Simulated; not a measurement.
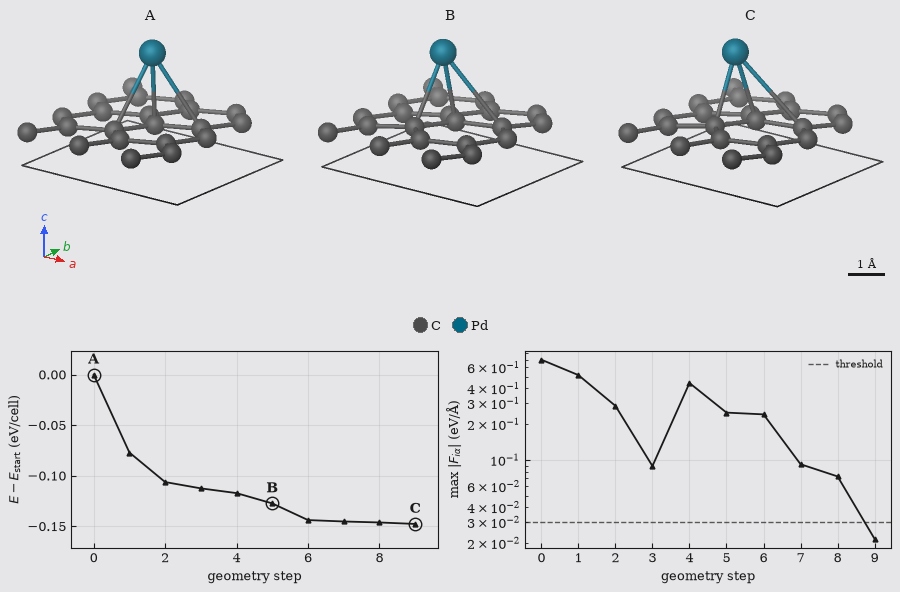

Frames of a relaxation of a slab of composition PdC$_{18}$, marked on the history of the run. Style: ball-and-stick. Shown: the cell of the calculation, outlined in the plane, without the vacuum (origin shifted), slightly off an axis.

It is Pd on graphene monolayer, set down by a guess. The run was meant to prepare an end point of a later path (adatom hop) calculation, from a guessed geometry; whether the relaxed structure still is that end point isn't judged here.

The calculation used an electronic-structure code, DFT PBE, scalar-relativistic, plane waves, PAW.

The input:
```yaml
crystal:
  lattice:
    - [7.398, 0.0, 0.0]
    - [-3.699, 6.406856, 0.0]
    - [0.0, 0.0, 13.0]
  atoms:
    - { symbol: C, position: [0.0, 0.0, 0.0769231] }
    - { symbol: C, position: [0.2222222, 0.1111111, 0.0769231] }
    - { symbol: C, position: [0.0, 0.3333333, 0.0769231] }
    - { symbol: C, position: [0.2222222, 0.4444444, 0.0769231] }
    - { symbol: C, position: [0.0, 0.6666667, 0.0769231] }
    - { symbol: C, position: [0.2222222, 0.7777778, 0.0769231] }
    - { symbol: C, position: [0.3333333, 0.0, 0.0769231] }
    - { symbol: C, position: [0.5555556, 0.1111111, 0.0769231] }
    - { symbol: C, position: [0.3333333, 0.3333333, 0.0769231] }
    - { symbol: C, position: [0.5555556, 0.4444444, 0.0769231] }
    - { symbol: C, position: [0.3333333, 0.6666667, 0.0769231] }
    - { symbol: C, position: [0.5555556, 0.7777778, 0.0769231] }
    - { symbol: C, position: [0.6666667, 0.0, 0.0769231] }
    - { symbol: C, position: [0.8888889, 0.1111111, 0.0769231] }
    - { symbol: C, position: [0.6666667, 0.3333333, 0.0769231] }
    - { symbol: C, position: [0.8888889, 0.4444444, 0.0769231] }
    - { symbol: C, position: [0.6666667, 0.6666667, 0.0769231] }
    - { symbol: C, position: [0.8888889, 0.7777778, 0.0769231] }
    - { symbol: Pd, position: [0.6845155, 0.6158681, 0.2423077] }
basis:
  ecutwfc: 420.0
kpoints:
  mp_grid: { grid: [2, 2, 1] }
hamiltonian:
  xc: pbe
scf:
  occupations: { method: gaussian, width: 0.02 }
  lower_state_search: "off"
relax:
  f_tol: 0.03
  max_steps: 60
  adjacent_minimum: "off"
```

Run as
```bash
dft run input.yaml --threads 1 --pin off --max-ram 3072MiB --backend cpu --events-out ev --progress --plain --runs-dir out
```

Describe the path.

Pd19 moves most relative to the structure's centre: 0.48 Å within the plane. By element the largest moves are Pd 0.48 Å, C 0.14 Å. The cell stays as it was. Near-neighbour distances that change, for instance: C18–Pd19 2.556 → 2.871 Å, C10–Pd19 2.435 → 2.164 Å, C17–Pd19 2.198 → 2.164 Å, C12–C13 1.424 → 1.407 Å. Among the angles between lasting bonds that change: C18–C17–Pd19 87.0° → 103.8°, C10–C17–Pd19 81.5° → 70.5°, C15–C10–Pd19 96.4° → 103.9°. The energy falls by 0.148 eV per cell of the calculation in 9 geometry steps. Largest force component: 0.7 eV/Å at the start, 0.022 eV/Å at the end. The run took 70 s on 1 thread of Intel(R) Xeon(R) Platinum 8175M CPU @ 2.50GHz (Skylake/Cascade Lake), with other jobs on the host, peak memory 0.78 GiB. From step 0 to 5: Pd19 moves most (0.26 Å), energy −0.127 eV per cell of the calculation. From step 5 to 9: Pd19 moves most (0.22 Å), energy −20.3 meV per cell of the calculation.

| step | E − E(0), meV/atom | largest force component, eV/Å |
| --- | --- | --- |
| 0 | 0.00 | 0.6974 |
| 1 | -4.05 | 0.5177 |
| 2 | -5.59 | 0.2854 |
| 3 | -5.92 | 0.0890 |
| 4 | -6.17 | 0.4442 |
| 5 | -6.70 | 0.2505 |
| 6 | -7.57 | 0.2421 |
| 7 | -7.64 | 0.0923 |
| 8 | -7.69 | 0.0729 |
| 9 | -7.77 | 0.0218 |

Limits of the set-up: the periodic images lie only 7.4 Å apart, so the values are limited by the cell's size.
